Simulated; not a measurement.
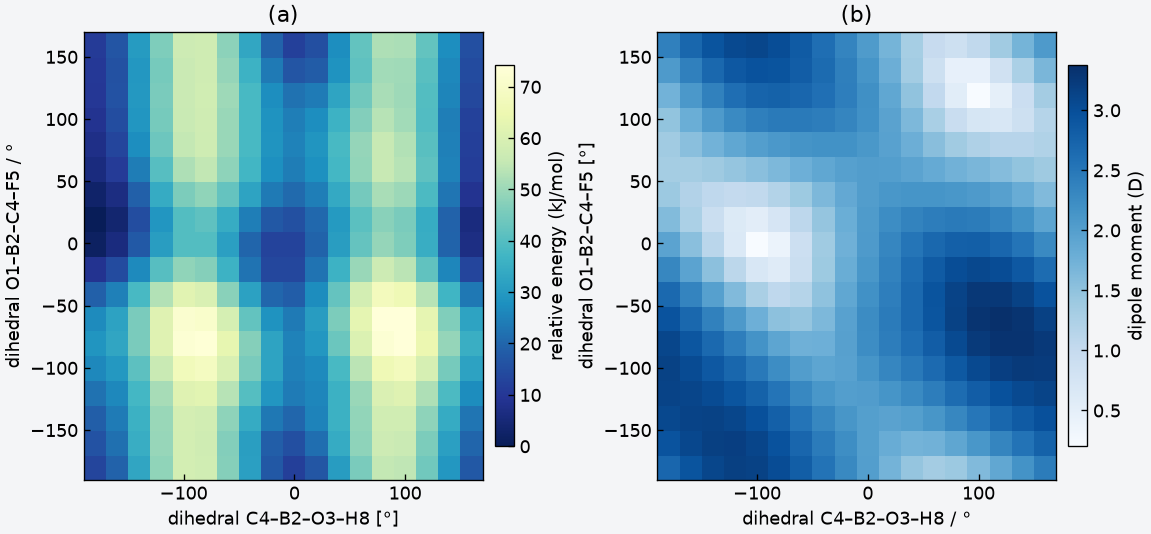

CH3BClFO2, SMILES OB(O)C(F)Cl. 
- The first coordinate is: dihedral C4–B2–O3–H8; the second: dihedral O1–B2–C4–F5.
- Nothing is relaxed (all other coordinates rigid).
- Grid: 18 × 18 points.
- Energies: kJ/mol, counted from the lowest grid point.
- Level of theory: RKS B3LYP-D4/def2-SVP.

Panel (a) is the energy; panel (b) is the computed dipole moment, in D.

In the figure: one coloured cell a grid point.

**How does the dipole moment vary over the map, and what is it at the lowest grid point?**

Leaving out the highest fifth of the energies, it runs from 0.20 D at dihedral C4–B2–O3–H8 = −100°, dihedral O1–B2–C4–F5 = 0° to 3.33 D at dihedral C4–B2–O3–H8 = 140°, dihedral O1–B2–C4–F5 = −80°. At the lowest grid point, dihedral C4–B2–O3–H8 = −180°, dihedral O1–B2–C4–F5 = 20°, it is 1.61 D.

The run behind this (9 atoms in its input) took 26 min (wall time) on one thread of Arm Neoverse V1. The host was shared, and the program was a development build.
